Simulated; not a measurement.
## Run report: C2HCl3Zr, molecular dynamics (part 1 of 2)

C2HCl3Zr, computed with RKS PBE0/def2-SVP.

It belongs to a series of runs on one base structure; here: dynamics from the highest image of the converged band. Figures and captions count atoms from 1; the log counts them from 0 in places.

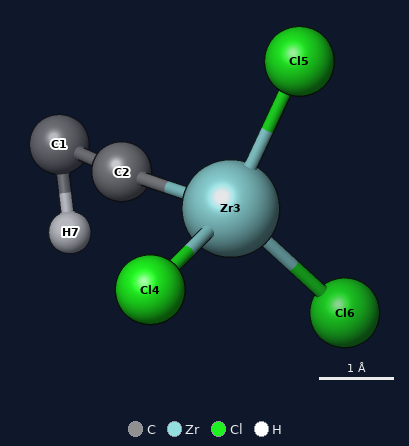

Figure 1. The input geometry (ball-and-stick view, seen at an oblique angle; atoms are numbered from 1 in the order of the input). Sticks mark near contacts.

**The input**
```yaml
crystal:
  periodic: [false, false, false]
  atoms:
    - { symbol: C, position_ang: [2.220737, -1.17456, -0.119011] }
    - { symbol: C, position_ang: [1.105315, -0.566725, -0.088929] }
    - { symbol: Zr, position_ang: [-0.778249, 0.55717, -0.153134] }
    - { symbol: Cl, position_ang: [-2.485831, -0.930729, -0.660391] }
    - { symbol: Cl, position_ang: [-0.530602, 2.18232, -1.785031] }
    - { symbol: Cl, position_ang: [-1.108728, 1.447234, 1.963843] }
    - { symbol: H, position_ang: [1.577359, -1.514721, 0.842654] }
basis:
  gaussian: { orbitals: def2-SVP }
hamiltonian:
  xc: pbe0
md:
  timestep: 0.5
  n_steps: 71
  ensemble: nve
  temperature: 100.0
  initial_velocities: maxwell_boltzmann
  seed: 7802
```

Machine: 2 threads of Arm Neoverse V1, 24 GiB of memory available, shared host.

Launched with:
```bash
dft run input.yaml --threads 2 --pin off --max-ram 3072MiB --backend cpu --events-out ev --progress --plain --runs-dir out
```

**The program's output**
```
Engine: dft, aarch64-unknown-linux-gnu
Functional definition: PBE0
  parameter a = 0.25
  parameter kappa = 0.804
  parameter beta = 0.06672455060314922
  exchange = (1 - a)*pbe_x(kappa = kappa, mu = beta*pi^2/3) + a*exact_x
  correlation = pbe_c(beta = beta)
1252 factors; integrals over basis functions are off by at most 3.1e-4 eV
mean field evaluation 1: about -40908.6830 eV, gradient 3.7e1 eV
mean field evaluation 2: about -40846.4292 eV, gradient 1.5e2 eV
mean field evaluation 4: about -40912.4428 eV, gradient 1.4e1 eV
mean field evaluation 8: about -40912.9823 eV, gradient 5.1e-1 eV
mean field evaluation 16: about -40912.9830 eV, gradient 8.7e-5 eV
mean field -40912.98304410 eV, -1503.5243950546 hartree, gradient 8.5e-5 eV, S^2 0.000000; 0 other end points of the search recorded, 0 dependent functions left out
the calculation of the forces begins
reference -40912.98310663 eV, -1503.5243973527 hartree; 38, 38 occupied and 80, 80 virtual orbitals, 1252 factors
md step     0: t =     0.00 fs  T =   100.0 K  F+E_penalty+E_count = -40912.98304410 eV  E_kin = 0.064630 eV  conserved = -40912.91841410 eV  (29 SCF iters)
these checks for a lower state are left out or cut short: starts, cluster_reference, orbital_swaps, neighbouring_geometries, increment
1252 factors; integrals over basis functions are off by at most 3.2e-4 eV
mean field -40912.98249923 eV, -1503.5243750310 hartree, gradient 1.5e-5 eV, S^2 0.000000; 0 other end points of the search recorded, 0 dependent functions left out
the calculation of the forces begins
reference -40912.98256176 eV, -1503.5243773292 hartree; 38, 38 occupied and 80, 80 virtual orbitals, 1252 factors
md step     1: t =     0.50 fs  T =    99.2 K  F+E_penalty+E_count = -40912.98249923 eV  E_kin = 0.064090 eV  conserved = -40912.91840948 eV  (27 SCF iters)
[... from here on the SCF iterations and repeated set-up lines of each step are left out, up to the last step ...]
md step     2: t =     1.00 fs  T =    96.8 K  F+E_penalty+E_count = -40912.98092779 eV  E_kin = 0.062533 eV  conserved = -40912.91839473 eV  (28 SCF iters)
md step     3: t =     1.50 fs  T =    93.1 K  F+E_penalty+E_count = -40912.97856601 eV  E_kin = 0.060194 eV  conserved = -40912.91837167 eV  (28 SCF iters)
md step     4: t =     2.00 fs  T =    88.9 K  F+E_penalty+E_count = -40912.97577882 eV  E_kin = 0.057435 eV  conserved = -40912.91834409 eV  (28 SCF iters)
md step     5: t =     2.50 fs  T =    84.6 K  F+E_penalty+E_count = -40912.97300133 eV  E_kin = 0.054685 eV  conserved = -40912.91831662 eV  (28 SCF iters)
md step     6: t =     3.00 fs  T =    81.0 K  F+E_penalty+E_count = -40912.97066655 eV  E_kin = 0.052373 eV  conserved = -40912.91829389 eV  (26 SCF iters)
md step     7: t =     3.50 fs  T =    78.7 K  F+E_penalty+E_count = -40912.96913261 eV  E_kin = 0.050853 eV  conserved = -40912.91827961 eV  (26 SCF iters)
md step     8: t =     4.00 fs  T =    77.9 K  F+E_penalty+E_count = -40912.96862507 eV  E_kin = 0.050349 eV  conserved = -40912.91827576 eV  (27 SCF iters)
md step     9: t =     4.50 fs  T =    78.8 K  F+E_penalty+E_count = -40912.96920593 eV  E_kin = 0.050924 eV  conserved = -40912.91828227 eV  (26 SCF iters)
md step    10: t =     5.00 fs  T =    81.2 K  F+E_penalty+E_count = -40912.97077492 eV  E_kin = 0.052478 eV  conserved = -40912.91829710 eV  (26 SCF iters)
md step    11: t =     5.50 fs  T =    84.8 K  F+E_penalty+E_count = -40912.97310095 eV  E_kin = 0.054784 eV  conserved = -40912.91831687 eV  (27 SCF iters)
md step    12: t =     6.00 fs  T =    89.0 K  F+E_penalty+E_count = -40912.97587515 eV  E_kin = 0.057538 eV  conserved = -40912.91833759 eV  (26 SCF iters)
md step    13: t =     6.50 fs  T =    93.5 K  F+E_penalty+E_count = -40912.97877320 eV  E_kin = 0.060418 eV  conserved = -40912.91835546 eV  (27 SCF iters)
md step    14: t =     7.00 fs  T =    97.7 K  F+E_penalty+E_count = -40912.98151495 eV  E_kin = 0.063147 eV  conserved = -40912.91836752 eV  (26 SCF iters)
md step    15: t =     7.50 fs  T =   101.4 K  F+E_penalty+E_count = -40912.98391126 eV  E_kin = 0.065539 eV  conserved = -40912.91837194 eV  (28 SCF iters)
md step    16: t =     8.00 fs  T =   104.5 K  F+E_penalty+E_count = -40912.98589277 eV  E_kin = 0.067525 eV  conserved = -40912.91836817 eV  (28 SCF iters)
md step    17: t =     8.50 fs  T =   107.0 K  F+E_penalty+E_count = -40912.98751918 eV  E_kin = 0.069162 eV  conserved = -40912.91835668 eV  (28 SCF iters)
md step    18: t =     9.00 fs  T =   109.3 K  F+E_penalty+E_count = -40912.98897157 eV  E_kin = 0.070633 eV  conserved = -40912.91833876 eV  (28 SCF iters)
md step    19: t =     9.50 fs  T =   111.7 K  F+E_penalty+E_count = -40912.99053258 eV  E_kin = 0.072217 eV  conserved = -40912.91831604 eV  (28 SCF iters)
md step    20: t =    10.00 fs  T =   114.9 K  F+E_penalty+E_count = -40912.99256092 eV  E_kin = 0.074271 eV  conserved = -40912.91829039 eV  (28 SCF iters)
md step    21: t =    10.50 fs  T =   119.5 K  F+E_penalty+E_count = -40912.99546477 eV  E_kin = 0.077202 eV  conserved = -40912.91826258 eV  (32 SCF iters)
md step    22: t =    11.00 fs  T =   126.0 K  F+E_penalty+E_count = -40912.99968303 eV  E_kin = 0.081450 eV  conserved = -40912.91823347 eV  (29 SCF iters)
md step    23: t =    11.50 fs  T =   135.3 K  F+E_penalty+E_count = -40913.00567369 eV  E_kin = 0.087470 eV  conserved = -40912.91820333 eV  (29 SCF iters)
md step    24: t =    12.00 fs  T =   148.1 K  F+E_penalty+E_count = -40913.01391247 eV  E_kin = 0.095741 eV  conserved = -40912.91817155 eV  (28 SCF iters)
md step    25: t =    12.50 fs  T =   165.2 K  F+E_penalty+E_count = -40913.02490090 eV  E_kin = 0.106763 eV  conserved = -40912.91813744 eV  (28 SCF iters)
md step    26: t =    13.00 fs  T =   187.3 K  F+E_penalty+E_count = -40913.03917740 eV  E_kin = 0.121077 eV  conserved = -40912.91810051 eV  (28 SCF iters)
md step    27: t =    13.50 fs  T =   215.5 K  F+E_penalty+E_count = -40913.05732518 eV  E_kin = 0.139264 eV  conserved = -40912.91806121 eV  (28 SCF iters)
md step    28: t =    14.00 fs  T =   250.6 K  F+E_penalty+E_count = -40913.07996818 eV  E_kin = 0.161947 eV  conserved = -40912.91802130 eV  (29 SCF iters)
md step    29: t =    14.50 fs  T =   293.6 K  F+E_penalty+E_count = -40913.10774862 eV  E_kin = 0.189765 eV  conserved = -40912.91798411 eV  (34 SCF iters)
md step    30: t =    15.00 fs  T =   345.6 K  F+E_penalty+E_count = -40913.14128361 eV  E_kin = 0.223329 eV  conserved = -40912.91795435 eV  (34 SCF iters)
md step    31: t =    15.50 fs  T =   407.2 K  F+E_penalty+E_count = -40913.18110622 eV  E_kin = 0.263169 eV  conserved = -40912.91793724 eV  (33 SCF iters)
md step    32: t =    16.00 fs  T =   479.1 K  F+E_penalty+E_count = -40913.22760369 eV  E_kin = 0.309667 eV  conserved = -40912.91793700 eV  (34 SCF iters)
md step    33: t =    16.50 fs  T =   561.7 K  F+E_penalty+E_count = -40913.28097126 eV  E_kin = 0.363015 eV  conserved = -40912.91795666 eV  (34 SCF iters)
md step    34: t =    17.00 fs  T =   654.8 K  F+E_penalty+E_count = -40913.34119389 eV  E_kin = 0.423198 eV  conserved = -40912.91799599 eV  (35 SCF iters)
md step    35: t =    17.50 fs  T =   758.2 K  F+E_penalty+E_count = -40913.40806770 eV  E_kin = 0.490015 eV  conserved = -40912.91805290 eV  (35 SCF iters)
md step    36: t =    18.00 fs  T =   871.3 K  F+E_penalty+E_count = -40913.48125117 eV  E_kin = 0.563127 eV  conserved = -40912.91812372 eV  (35 SCF iters)
md step    37: t =    18.50 fs  T =   993.5 K  F+E_penalty+E_count = -40913.56032970 eV  E_kin = 0.642125 eV  conserved = -40912.91820501 eV  (34 SCF iters)
md step    38: t =    19.00 fs  T =  1124.2 K  F+E_penalty+E_count = -40913.64486691 eV  E_kin = 0.726572 eV  conserved = -40912.91829489 eV  (35 SCF iters)
md step    39: t =    19.50 fs  T =  1262.6 K  F+E_penalty+E_count = -40913.73441976 eV  E_kin = 0.816025 eV  conserved = -40912.91839430 eV  (35 SCF iters)
md step    40: t =    20.00 fs  T =  1408.0 K  F+E_penalty+E_count = -40913.82850303 eV  E_kin = 0.909996 eV  conserved = -40912.91850679 eV  (35 SCF iters)
md step    41: t =    20.50 fs  T =  1559.4 K  F+E_penalty+E_count = -40913.92650724 eV  E_kin = 1.007870 eV  conserved = -40912.91863728 eV  (31 SCF iters)
md step    42: t =    21.00 fs  T =  1715.6 K  F+E_penalty+E_count = -40914.02759008 eV  E_kin = 1.108799 eV  conserved = -40912.91879060 eV  (33 SCF iters)
md step    43: t =    21.50 fs  T =  1874.7 K  F+E_penalty+E_count = -40914.13057107 eV  E_kin = 1.211602 eV  conserved = -40912.91896954 eV  (33 SCF iters)
md step    44: t =    22.00 fs  T =  2034.2 K  F+E_penalty+E_count = -40914.23386053 eV  E_kin = 1.314687 eV  conserved = -40912.91917315 eV  (33 SCF iters)
md step    45: t =    22.50 fs  T =  2191.0 K  F+E_penalty+E_count = -40914.33545012 eV  E_kin = 1.416054 eV  conserved = -40912.91939629 eV  (33 SCF iters)
md step    46: t =    23.00 fs  T =  2341.5 K  F+E_penalty+E_count = -40914.43297474 eV  E_kin = 1.513343 eV  conserved = -40912.91963125 eV  (34 SCF iters)
md step    47: t =    23.50 fs  T =  2481.8 K  F+E_penalty+E_count = -40914.52383579 eV  E_kin = 1.603970 eV  conserved = -40912.91986589 eV  (35 SCF iters)
md step    48: t =    24.00 fs  T =  2607.6 K  F+E_penalty+E_count = -40914.60538310 eV  E_kin = 1.685295 eV  conserved = -40912.92008818 eV  (35 SCF iters)
md step    49: t =    24.50 fs  T =  2715.2 K  F+E_penalty+E_count = -40914.67511640 eV  E_kin = 1.754832 eV  conserved = -40912.92028456 eV  (34 SCF iters)
md step    50: t =    25.00 fs  T =  2801.3 K  F+E_penalty+E_count = -40914.73089222 eV  E_kin = 1.810448 eV  conserved = -40912.92044411 eV  (35 SCF iters)
md step    51: t =    25.50 fs  T =  2863.3 K  F+E_penalty+E_count = -40914.77110092 eV  E_kin = 1.850543 eV  conserved = -40912.92055772 eV  (33 SCF iters)
md step    52: t =    26.00 fs  T =  2899.9 K  F+E_penalty+E_count = -40914.79480134 eV  E_kin = 1.874183 eV  conserved = -40912.92061824 eV  (33 SCF iters)
md step    53: t =    26.50 fs  T =  2910.7 K  F+E_penalty+E_count = -40914.80181093 eV  E_kin = 1.881191 eV  conserved = -40912.92061970 eV  (33 SCF iters)
md step    54: t =    27.00 fs  T =  2896.8 K  F+E_penalty+E_count = -40914.79275277 eV  E_kin = 1.872192 eV  conserved = -40912.92056095 eV  (33 SCF iters)
md step    55: t =    27.50 fs  T =  2860.2 K  F+E_penalty+E_count = -40914.76902693 eV  E_kin = 1.848578 eV  conserved = -40912.92044858 eV  (32 SCF iters)
md step    56: t =    28.00 fs  T =  2804.2 K  F+E_penalty+E_count = -40914.73267916 eV  E_kin = 1.812380 eV  conserved = -40912.92029869 eV  (33 SCF iters)
md step    57: t =    28.50 fs  T =  2732.5 K  F+E_penalty+E_count = -40914.68616196 eV  E_kin = 1.766031 eV  conserved = -40912.92013093 eV  (34 SCF iters)
md step    58: t =    29.00 fs  T =  2649.1 K  F+E_penalty+E_count = -40914.63205161 eV  E_kin = 1.712089 eV  conserved = -40912.91996212 eV  (34 SCF iters)
md step    59: t =    29.50 fs  T =  2557.6 K  F+E_penalty+E_count = -40914.57279569 eV  E_kin = 1.652991 eV  conserved = -40912.91980502 eV  (33 SCF iters)
md step    60: t =    30.00 fs  T =  2461.5 K  F+E_penalty+E_count = -40914.51051389 eV  E_kin = 1.590846 eV  conserved = -40912.91966804 eV  (31 SCF iters)
md step    61: t =    30.50 fs  T =  2363.1 K  F+E_penalty+E_count = -40914.44684720 eV  E_kin = 1.527288 eV  conserved = -40912.91955911 eV  (34 SCF iters)
md step    62: t =    31.00 fs  T =  2264.2 K  F+E_penalty+E_count = -40914.38283869 eV  E_kin = 1.463358 eV  conserved = -40912.91948095 eV  (35 SCF iters)
md step    63: t =    31.50 fs  T =  2165.3 K  F+E_penalty+E_count = -40914.31887466 eV  E_kin = 1.399440 eV  conserved = -40912.91943505 eV  (35 SCF iters)
md step    64: t =    32.00 fs  T =  2066.0 K  F+E_penalty+E_count = -40914.25466975 eV  E_kin = 1.335252 eV  conserved = -40912.91941786 eV  (35 SCF iters)
md step    65: t =    32.50 fs  T =  1964.9 K  F+E_penalty+E_count = -40914.18932631 eV  E_kin = 1.269905 eV  conserved = -40912.91942083 eV  (34 SCF iters)
md step    66: t =    33.00 fs  T =  1859.9 K  F+E_penalty+E_count = -40914.12148046 eV  E_kin = 1.202049 eV  conserved = -40912.91943122 eV  (35 SCF iters)
md step    67: t =    33.50 fs  T =  1748.6 K  F+E_penalty+E_count = -40914.04953424 eV  E_kin = 1.130104 eV  conserved = -40912.91942989 eV  (35 SCF iters)
md step    68: t =    34.00 fs  T =  1628.7 K  F+E_penalty+E_count = -40913.97199311 eV  E_kin = 1.052601 eV  conserved = -40912.91939260 eV  (35 SCF iters)
md step    69: t =    34.50 fs  T =  1498.7 K  F+E_penalty+E_count = -40913.88789202 eV  E_kin = 0.968598 eV  conserved = -40912.91929386 eV  (34 SCF iters)
md step    70: t =    35.00 fs  T =  1358.7 K  F+E_penalty+E_count = -40913.79724346 eV  E_kin = 0.878129 eV  conserved = -40912.91911442 eV  (34 SCF iters)
these checks for a lower state are left out or cut short: starts, cluster_reference, orbital_swaps, neighbouring_geometries, increment
1252 factors; integrals over basis functions are off by at most 7.1e-4 eV
mean field evaluation 544: about -40913.7014 eV, gradient 4.9e-4 eV
mean field -40913.70138420 eV, -1503.5507935665 hartree, gradient 2.3e-5 eV, S^2 0.000000; 0 other end points of the search recorded, 0 dependent functions left out
the calculation of the forces begins
reference -40913.70144659 eV, -1503.5507958592 hartree; 38, 38 occupied and 80, 80 virtual orbitals, 1252 factors
1252 factors; integrals over basis functions are off by at most 7.1e-4 eV
mean field -40913.70138420 eV, -1503.5507935665 hartree, gradient 2.3e-5 eV, S^2 0.000000; 1 other end points of the search recorded, 0 dependent functions left out
the calculation of the forces begins
reference -40913.70144659 eV, -1503.5507958592 hartree; 38, 38 occupied and 80, 80 virtual orbitals, 1252 factors
md step    71: t =    35.50 fs  T =  1210.8 K  F+E_penalty+E_count = -40913.70138420 eV  E_kin = 0.782531 eV  conserved = -40912.91885357 eV  (32 SCF iters)
```

Cost: the PBE0/def2-SVP dynamics run behind this (7 atoms in its input) took 5.7 min on 2 threads of Arm Neoverse V1. The machine was shared, and the program was a development build.
